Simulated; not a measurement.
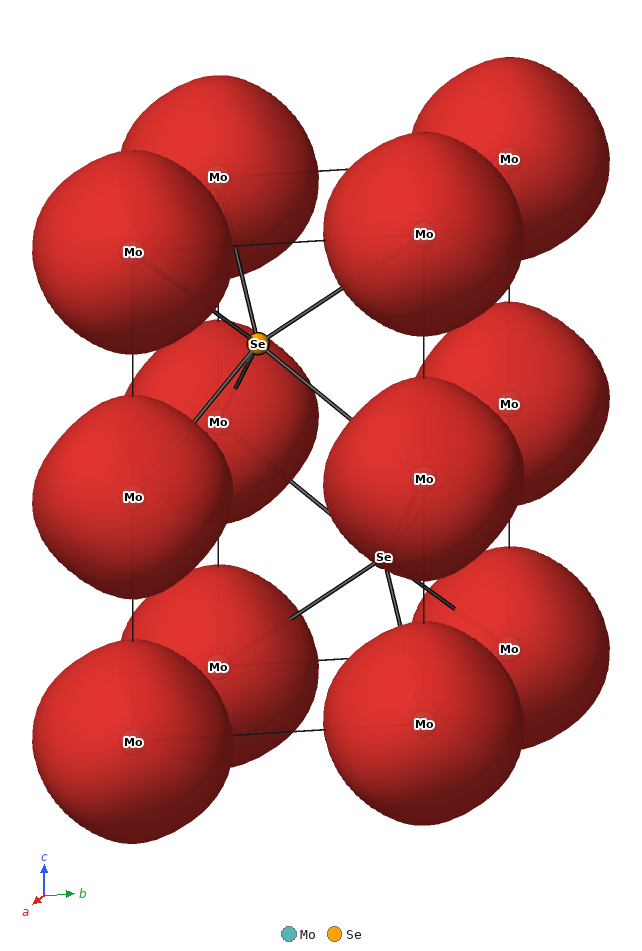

MoSe. Isosurface of the spin density (up minus down) at +0.1 e/Å³ (red), seen slightly off an axis. Sticks mark near contacts.

Space group P6₃/mmc; started from the nickel arsenide prototype, which need not be the ambient phase; Hubbard U of 4.38 eV on Mo d only; spin-polarised.

Theory: DFT PBE+U, scalar-relativistic, plane waves, PAW.

Core electrons are frozen (PAW), and the valence fields are smoothed inside the atomic spheres.

```yaml
crystal:
  lattice:
    - [4.02101, 0.00000, 0.00000]
    - [-2.01051, 3.48230, 0.00000]
    - [0.00000, 0.00000, 6.81577]
  atoms:
    - { symbol: Mo, position: [0.00000, 0.00000, 0.00000] }
    - { symbol: Mo, position: [0.00000, 0.00000, 0.50000] }
    - { symbol: Se, position: [0.33333, 0.66667, 0.25000] }
    - { symbol: Se, position: [0.66667, 0.33333, 0.75000] }
```

Q: Where is the spin, and how is it ordered?

A: The largest spin moments sit on Mo: +3.4 μB (×2) in one cell of 4 atoms, with smaller moments on other sites: Se (up to −0.23 μB): parallel main moments (a ferromagnetic arrangement) in this solution. The cell of the calculation (4 atoms) carries 8.0 μB of net spin moment.

Run time: a run of the PBE+U cell relaxation behind this (4 atoms in its input) took 5.1 min (wall time) on one thread of Intel Xeon at 2.5 GHz (Skylake/Cascade Lake), with a peak memory of 0.89 GiB. The host was shared, so the time is rough. The program was a development build.
